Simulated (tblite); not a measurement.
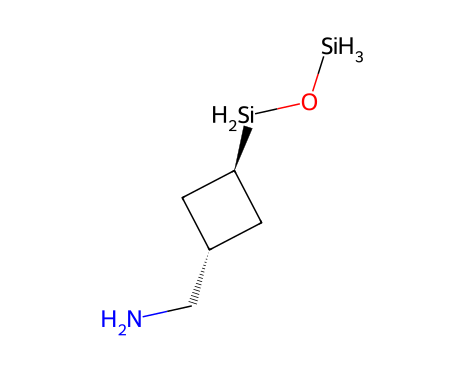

Simulated data, not a measurement (program: tblite).

A structural formula.

Transcribe the drawing into SMILES.

Answer. NC[C@H]1C[C@H]([SiH2]O[SiH3])C1

What is the molecular formula?

Answer. C5H15NOSi2.

An optimisation with GFN2-xTB gave a structure of which point group?

Answer. C1.

The GFN2-xTB harmonic vibrations run behind this (24 atoms in its input) took 2.2 s of wall time on one thread of Arm Neoverse N1, with a peak memory of 0.19 GiB. The host was shared, so the time is rough.
